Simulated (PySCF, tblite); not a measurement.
# C6H10F2Ge: geometry, infrared bands and NMR shifts

Aim: predict the infrared bands and NMR shifts of C6H10F2Ge (`C/C=C1/CC[C@H]1[GeH]([F])[F]`).

Computed with tblite 0.8.0 and PySCF 2.14.0, with density-fitted response routines of our own, on a single molecule in the gas phase. Atoms are numbered from 0 throughout.

## 1. The starting structure

19 atoms, charge 0, multiplicity 1; geometry from: force field or distance geometry start.

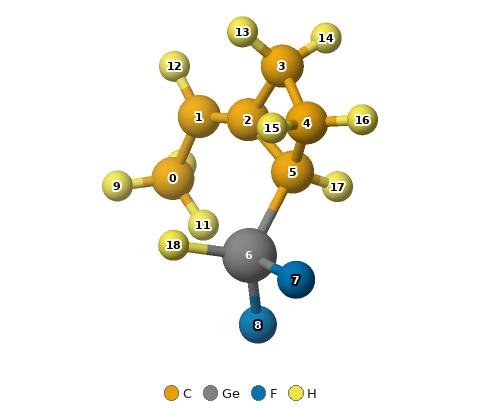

As it starts; carbon amber, germanium grey, fluorine blue, hydrogen yellow, atoms numbered.

## 2. Geometry optimisation with GFN2-xTB

What the job is given:

```
{"job": {"kind": "relax", "xc": "GFN2-xTB", "basis": "xTB"}, "charge": 0, "multiplicity": 1}
C     -2.035100    -1.354600     0.236800
C     -1.677600     0.071600     0.494400
C     -0.540800     0.621500     0.084200
C      0.012400     1.990100     0.214500
C      1.355400     1.417800    -0.125800
C      0.624900     0.224800    -0.691200
Ge     1.523400    -1.418200    -0.194000
F      3.263100    -1.136900    -0.456700
F      1.088000    -2.760500    -1.242100
H     -2.182100    -1.910800     1.171100
H     -3.037700    -1.285400    -0.301800
H     -1.339000    -1.854300    -0.452600
H     -2.391700     0.670400     1.098100
H     -0.084900     2.335100     1.269300
H     -0.305500     2.740200    -0.533600
H      1.946400     1.225600     0.797400
H      1.924700     1.993900    -0.896600
H      0.473600     0.221500    -1.784900
H      1.372500    -1.782700     1.306100
```

Started as:

```bash
> OMP_NUM_THREADS=1 python probes_run.py task.json out
```

The driver reads the jobs from task.json and runs them one after another.

The program printed:

```text
step      E/eV     max force
  0    -799.27551    2.406
  1    -799.49911    1.809
  2    -799.56888    1.213
  3    -799.63031    0.624
  4    -799.67696    0.454
  5    -799.69938    0.421
  6    -799.73217    0.450
  7    -799.75283    0.331
  8    -799.76828    0.230
  9    -799.77559    0.198
 10    -799.78144    0.168
 11    -799.78771    0.199
 12    -799.79505    0.202
 13    -799.80101    0.180
 14    -799.80452    0.160
 15    -799.80701    0.135
 16    -799.80981    0.175
 17    -799.81302    0.223
 18    -799.81607    0.176
 19    -799.81851    0.104
 20    -799.82072    0.123
 21    -799.82325    0.169
 22    -799.82619    0.209
 23    -799.82895    0.161
 24    -799.83103    0.109
 25    -799.83264    0.103
 26    -799.83432    0.153
 27    -799.83639    0.167
 28    -799.83860    0.128
 29    -799.84057    0.093
 30    -799.84210    0.085
 31    -799.84334    0.085
 32    -799.84433    0.096
 33    -799.84503    0.076
 34    -799.84553    0.053
 35    -799.84593    0.047
 36    -799.84629    0.051
 37    -799.84666    0.054
 38    -799.84703    0.054
 39    -799.84731    0.043
 40    -799.84747    0.027
 41    -799.84757    0.024
 42    -799.84769    0.032
 43    -799.84787    0.045
 44    -799.84810    0.048
 45    -799.84832    0.039
 46    -799.84853    0.046
 47    -799.84878    0.058
 48    -799.84915    0.064
 49    -799.84970    0.078
 50    -799.85036    0.086
 51    -799.85104    0.069
 52    -799.85174    0.058
 53    -799.85256    0.071
 54    -799.85367    0.096
 55    -799.85507    0.130
 56    -799.85646    0.130
 57    -799.85753    0.095
 58    -799.85834    0.067
 59    -799.85890    0.079
 60    -799.85953    0.115
 61    -799.86015    0.076
 62    -799.86099    0.048
 63    -799.86125    0.045
 64    -799.86184    0.047
 65    -799.86224    0.045
 66    -799.86271    0.036
 67    -799.86299    0.033
 68    -799.86317    0.031
 69    -799.86331    0.028
 70    -799.86346    0.034
 71    -799.86363    0.043
 72    -799.86380    0.039
 73    -799.86395    0.033
 74    -799.86415    0.036
 75    -799.86447    0.037
 76    -799.86476    0.035
 77    -799.86493    0.034
 78    -799.86503    0.027
 79    -799.86511    0.017
 80    -799.86517    0.013
 81    -799.86520    0.009
```

Step by step: (not every step is listed)

| step | energy from step 0 (eV) | largest force (eV/Å) |
| --- | --- | --- |
| 0 | 0.0000 | 2.4057 |
| 1 | -0.2236 | 1.8094 |
| 2 | -0.2934 | 1.2125 |
| 3 | -0.3548 | 0.6244 |
| 4 | -0.4014 | 0.4535 |
| 5 | -0.4239 | 0.4213 |
| 6 | -0.4567 | 0.4496 |
| 7 | -0.4773 | 0.3306 |
| 8 | -0.4928 | 0.2299 |
| 14 | -0.5290 | 0.1605 |
| 20 | -0.5452 | 0.1229 |
| 26 | -0.5588 | 0.1527 |
| 32 | -0.5688 | 0.0964 |
| 38 | -0.5715 | 0.0540 |
| 44 | -0.5726 | 0.0477 |
| 50 | -0.5748 | 0.0855 |
| 56 | -0.5809 | 0.1298 |
| 62 | -0.5855 | 0.0483 |
| 68 | -0.5877 | 0.0308 |
| 74 | -0.5886 | 0.0357 |
| 76 | -0.5892 | 0.0346 |
| 77 | -0.5894 | 0.0343 |
| 78 | -0.5895 | 0.0266 |
| 79 | -0.5896 | 0.0169 |
| 80 | -0.5897 | 0.0132 |
| 81 | -0.5897 | 0.0092 |

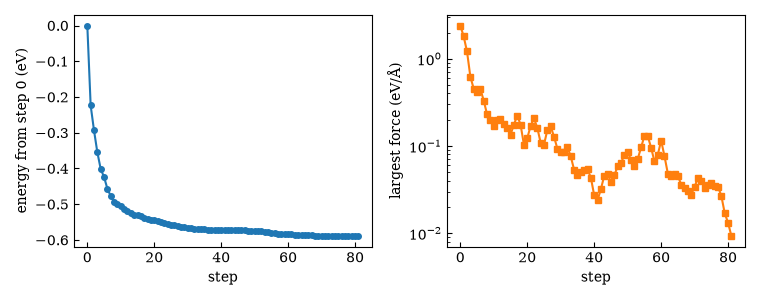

Energy and force, step by step.

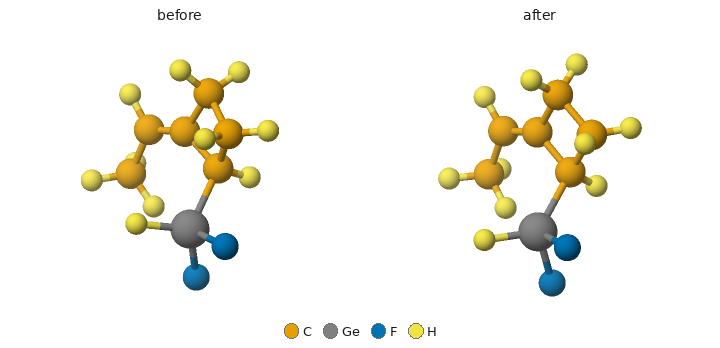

The geometry before (left) and after (right).

Distances of close pairs at the start and the end, largest changes first:

| bond | before (Å) | after (Å) | change (Å) |
| --- | --- | --- | --- |
| C5–Ge6 | 1.938 | 2.007 | +0.069 |
| C0–H10 | 1.140 | 1.090 | -0.050 |
| C2–C5 | 1.455 | 1.504 | +0.049 |
| C3–C4 | 1.499 | 1.538 | +0.039 |
| Ge6–H18 | 1.551 | 1.513 | -0.038 |
| C4–C5 | 1.509 | 1.541 | +0.033 |
| C4–H16 | 1.118 | 1.088 | -0.030 |
| Ge6–F7 | 1.782 | 1.753 | -0.028 |

The end geometry stands in the next job.

## 3. Infrared spectrum with GFN2-xTB

What the job is given:

```
{"job": {"kind": "ir", "xc": "GFN2-xTB", "basis": "xTB"}, "charge": 0, "multiplicity": 1}
C     -2.120752    -1.280191     0.113930
C     -1.714877     0.104936     0.493245
C     -0.564911     0.659942     0.155026
C      0.072744     1.997672     0.413913
C      1.298578     1.535259    -0.391721
C      0.610330     0.180677    -0.651296
Ge     1.562339    -1.458229     0.008539
F      3.292227    -1.185947    -0.077223
F      1.377773    -2.749765    -1.166294
H     -2.463846    -1.827339     0.990609
H     -2.944016    -1.250971    -0.600061
H     -1.290112    -1.821683    -0.339571
H     -2.428216     0.672003     1.077382
H      0.267375     2.210179     1.464940
H     -0.465664     2.840952    -0.017486
H      2.218663     1.474763     0.186819
H      1.490445     2.107998    -1.296432
H      0.379020    -0.019968    -1.701068
H      1.413096    -2.181040     1.329285
```

The program printed:

```text
mode    cm-1     km/mol
  1      24.3      2.33
  2      50.9      0.33
  3      82.4      3.92
  4     100.6      3.75
  5     128.5      1.66
  6     137.9     17.22
  7     173.9     15.23
  8     208.2      4.97
  9     232.9      0.07
 10     277.4      5.41
 11     364.3      5.78
 12     452.3    167.60
 13     462.1    142.18
 14     494.7      7.71
 15     550.9     44.80
 16     575.4     37.57
 17     583.8    104.57
 18     676.9      0.52
 19     770.9      1.36
 20     835.0      9.19
 21     906.2      0.65
 22     972.6      4.87
 23     998.4     15.18
 24    1015.0      3.53
 25    1029.4      6.24
 26    1047.5      2.70
 27    1067.9      4.56
 28    1111.8     11.58
 29    1122.6     19.69
 30    1157.2      6.47
 31    1169.8      0.17
 32    1188.2      5.02
 33    1232.4      1.46
 34    1254.7      0.91
 35    1294.8     17.34
 36    1400.5      5.93
 37    1451.9      1.00
 38    1464.5      3.56
 39    1473.4      3.00
 40    1478.7      4.64
 41    1774.7      7.44
 42    1843.7    373.78
 43    2910.7     15.45
 44    2980.2     10.58
 45    2996.4     27.42
 46    2998.2     31.40
 47    3001.8     25.13
 48    3005.7     29.43
 49    3018.6      5.00
 50    3019.0     57.62
 51    3055.6     47.98
```

Which atoms move in the most intense modes:

| cm⁻¹ | km/mol | atoms |
| --- | --- | --- |
| 452 | 167.6 | F8 38 %, F7 28 %, Ge6 20 % |
| 462 | 142.2 | F7 42 %, F8 34 %, Ge6 24 % |
| 551 | 44.8 | C5 35 %, H18 15 %, C2 11 % |
| 575 | 37.6 | H18 79 % |
| 584 | 104.6 | H18 88 % |
| 1844 | 373.8 | H18 98 % |
| 3019 | 57.6 | H9 51 %, H16 32 % |
| 3056 | 48.0 | H12 91 % |

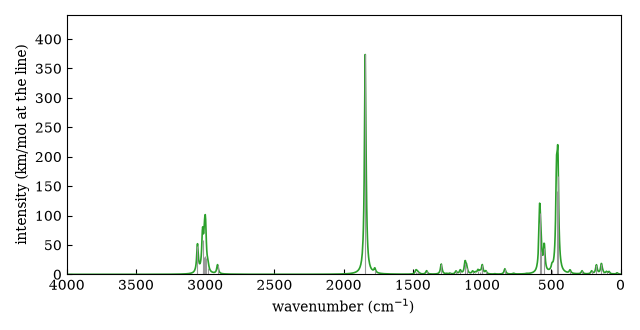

The infrared spectrum from these modes, unscaled. Lines are broadened to a width of 14 cm⁻¹ (Lorentzian).

## 4. NMR shieldings: PBE0/pcSseg-1

Settings changed since step 3:

```diff
@@ -1,2 +1,2 @@
-{"job": {"kind": "ir", "xc": "GFN2-xTB", "basis": "xTB"}, "charge": 0, "multiplicity": 1}
+{"job": {"kind": "nmr", "xc": "PBE0", "basis": "pcSseg-1"}, "charge": 0, "multiplicity": 1}
 C     -2.120752    -1.280191     0.113930
```

With the program's defaults for keys left out, this is: GIAO PBE0/pcSseg-1 NMR shielding, non-relativistic, gas phase.

The program printed:

```text
coarse grid: 73816 points
cycle   1  E = -2510.1907913444  dE =  3.345e-01  |g| = 1.244e+00  |ddm| = 4.158e+00
cycle   2  E = -2509.9156521447  dE =  2.751e-01  |g| = 1.840e+00  |ddm| = 1.942e+00
cycle   3  E = -2510.3737580114  dE = -4.581e-01  |g| = 2.149e-01  |ddm| = 1.304e+00
cycle   4  E = -2510.3801527476  dE = -6.395e-03  |g| = 7.901e-02  |ddm| = 2.082e-01
cycle   5  E = -2510.3811203955  dE = -9.676e-04  |g| = 1.774e-02  |ddm| = 7.935e-02
cycle   6  E = -2510.3811857868  dE = -6.539e-05  |g| = 7.051e-03  |ddm| = 2.213e-02
cycle   7  E = -2510.3811977906  dE = -1.200e-05  |g| = 1.429e-03  |ddm| = 7.000e-03
cycle   8  E = -2510.3811982575  dE = -4.669e-07  |g| = 4.027e-04  |ddm| = 1.760e-03
final grid: 157216 points
cycle   9  E = -2510.3811458935  dE = -1.126e-07  |g| = 5.116e-04  |ddm| = 2.916e-03
cycle  10  E = -2510.3811458430  dE =  5.048e-08  |g| = 6.873e-04  |ddm| = 1.218e-03
cycle  11  E = -2510.3811459531  dE = -1.101e-07  |g| = 8.268e-05  |ddm| = 6.705e-04
cycle  12  E = -2510.3811459547  dE = -1.584e-09  |g| = 1.709e-05  |ddm| = 8.713e-05
cycle  13  E = -2510.3811459548  dE = -6.139e-11  |g| = 6.582e-06  |ddm| = 2.193e-05
converged SCF energy = -2510.3811459548

GIAO shielding tensors (ppm)
atom      isotropic    diamagn.    paramagn.     s11        s22        s33       span
  0 C      169.318     250.617     -81.300    155.337    170.937    181.679     26.341
  1 C       57.962     254.799    -196.837    -53.089     71.359    155.616    208.705
  2 C       45.199     259.148    -213.949    -53.605     55.090    134.113    187.718
  3 C      156.023     248.553     -92.530    141.089    154.107    172.874     31.785
  4 C      168.962     252.358     -83.396    158.304    164.153    184.430     26.126
  5 C      145.206     253.651    -108.445    129.599    145.615    160.404     30.806
  6 Ge    1291.273    2754.299   -1463.026   1197.634   1250.219   1425.965    228.330
  7 F      336.884     475.640    -138.756    253.614    359.109    397.928    144.313
  8 F      330.445     475.846    -145.401    245.894    363.931    381.511    135.616
  9 H       30.008      29.290       0.718     26.586     26.971     36.467      9.881
 10 H       29.835      28.896       0.939     25.772     26.853     36.881     11.110
 11 H       30.066      32.818      -2.752     24.727     30.704     34.768     10.042
 12 H       26.002      32.292      -6.290     23.795     25.186     29.026      5.232
 13 H       28.820      29.895      -1.075     25.453     26.871     34.136      8.683
 14 H       28.756      29.501      -0.744     24.954     26.830     34.485      9.531
 15 H       29.208      30.752      -1.544     24.745     29.313     33.567      8.823
 16 H       29.288      30.149      -0.862     25.678     26.725     35.461      9.784
 17 H       28.054      32.462      -4.408     25.094     27.510     31.558      6.464
 18 H       25.512      27.571      -2.058     19.233     20.309     36.995     17.761
```

Wall time 80 s (1 thread of Intel Xeon at 2.70GHz, shared host); peak memory 1.1 GiB.

The references, computed at this level on geometries of the same kind, shield at (ppm): 1H TMS 31.72, 13C TMS 186.9, 19F CFCl3 170.9, 73Ge GeMe4 1331. Their shielding less the atom's gives the shift. The references are single molecules in the gas phase, so shifts against H2O, NH3, PH3, H3PO4 or CFCl3 are not on the usual liquid scales and can be off by tens of ppm. Atoms listed in one row are averaged.

| atoms | environment | σ (ppm) | δ (ppm) |
| --- | --- | --- | --- |
| C2 | fully substituted alkene carbon | 45.2 | 141.7 |
| C1 | alkene CH | 58.0 | 129.0 |
| C5 | allylic sp3 CH bonded to Ge | 145.2 | 41.7 |
| C3 | allylic sp3 CH2 | 156.0 | 30.9 |
| C4 | sp3 CH2 in a ring | 169.0 | 18.0 |
| C0 | allylic methyl carbon | 169.3 | 17.6 |
| H18 | hydrogen on a germanium bonded to C, 2 F | 25.51 | 6.20 |
| H12 | hydrogen on an alkene CH | 26.00 | 5.71 |
| H17 | hydrogen on an allylic sp3 CH bonded to Ge | 28.05 | 3.66 |
| H14 | hydrogen on an allylic sp3 CH2 | 28.76 | 2.96 |
| H13 | hydrogen on an allylic sp3 CH2 | 28.82 | 2.90 |
| H15 | hydrogen on an sp3 CH2 in a ring | 29.21 | 2.51 |
| H16 | hydrogen on an sp3 CH2 in a ring | 29.29 | 2.43 |
| H9, H10, H11 | hydrogen on an allylic methyl carbon | 29.97 | 1.75 |
| Ge6 | germanium bonded to C, 2 F, H | 1291 | 40 |
| F8 | fluorine bonded to Ge | 330.4 | -159.5 |
| F7 | fluorine bonded to Ge | 336.9 | -165.9 |

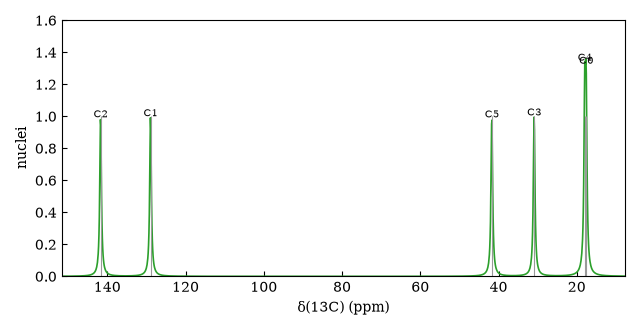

13C lines at the computed shifts, without couplings. Lines are broadened to a width of 0.50 ppm (Lorentzian).

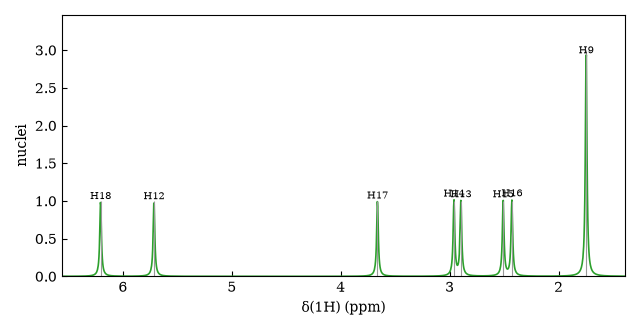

1H lines at the computed shifts, without couplings. Lines are broadened to a width of 0.02 ppm (Lorentzian).

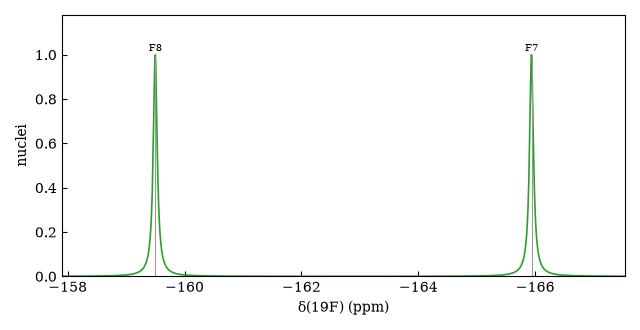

19F lines at the computed shifts, without couplings. Lines are broadened to a width of 0.08 ppm (Lorentzian).

The run also stored atomic charges by several schemes (e):

| atoms | Mulliken | IAO | Hirshfeld | ESP fit |
| --- | --- | --- | --- | --- |
| C0 | -0.23 | -0.42 | -0.11 | -0.20 |
| C1 | -0.13 | -0.17 | -0.06 | -0.26 |
| C2 | -0.24 | 0.00 | -0.01 | -0.01 |
| C3 | -0.10 | -0.28 | -0.07 | -0.11 |
| C4 | -0.14 | -0.25 | -0.06 | -0.17 |
| C5 | -0.55 | -0.37 | -0.09 | -0.10 |
| Ge6 | 1.22 | 1.29 | 0.55 | 0.77 |
| F7 | -0.50 | -0.53 | -0.26 | -0.36 |
| F8 | -0.50 | -0.53 | -0.26 | -0.36 |

Mulliken charges:

C0 -0.23; C1 -0.13; C2 -0.24; C3 -0.10; C4 -0.14; C5 -0.55; Ge6 1.22; F7 -0.50; F8 -0.50; H9 0.13; H10 0.14; H11 0.13; H12 0.08; H13 0.14; H14 0.14; H15 0.13; H16 0.14; H17 0.17; H18 -0.01

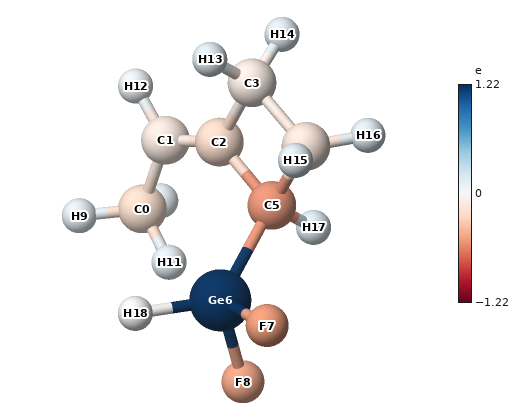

Mulliken charges, as colours on the atoms.

Mayer bond orders: C0–C1 1.08, C1–C2 1.87, C2–C3 1.05, C3–C4 1.05, C4–C5 0.98, C5–Ge6 0.86, Ge6–F7 0.80, Ge6–F8 0.78, C5–C2 0.94.

Ring of atoms C2, C3, C4, C5: NICS(0) 3.3, NICS(1) -0.1, NICS(1)zz 3.7 ppm (means of both faces).

## 5. What came out

```
                                                              quantity                                               value
                             strongest single infrared mode (GFN2-xTB)                               1844 cm⁻¹, 374 km/mol
                                          zero-point energy (GFN2-xTB)                                       88.1 kcal/mol
                                13C shifts against TMS (PBE0/pcSseg-1)            141.7, 129.0, 41.7, 30.9, 18.0, 17.6 ppm
1H shifts against TMS (PBE0/pcSseg-1, means over atoms taken as alike)  6.20, 5.71, 3.66, 2.96, 2.90, 2.51, 2.43, 1.75 ppm
                             73Ge shifts against GeMe4 (PBE0/pcSseg-1)                                              40 ppm
                              19F shifts against CFCl3 (PBE0/pcSseg-1)                                  -159.5, -165.9 ppm
```

What this shows: Relaxing lowered the energy by 0.590 eV in 81 steps; the close pair that moved most is C5–Ge6, from 1.938 to 2.007 Å. All 51 modes are real, so the xTB geometry is a minimum. The strongest single mode, at 1844 cm⁻¹, moves mainly H18. GFN2-xTB is a fitted tight-binding method: band positions and strengths are rough. Its intensities can rank the bands wrongly. At PBE0/pcSseg-1: Shielding is most anisotropic at Ge6 (span 228 ppm, paramagnetic term -1463 ppm). Spin-orbit coupling is left out, which matters for shieldings and couplings at and beside the heavy atoms.
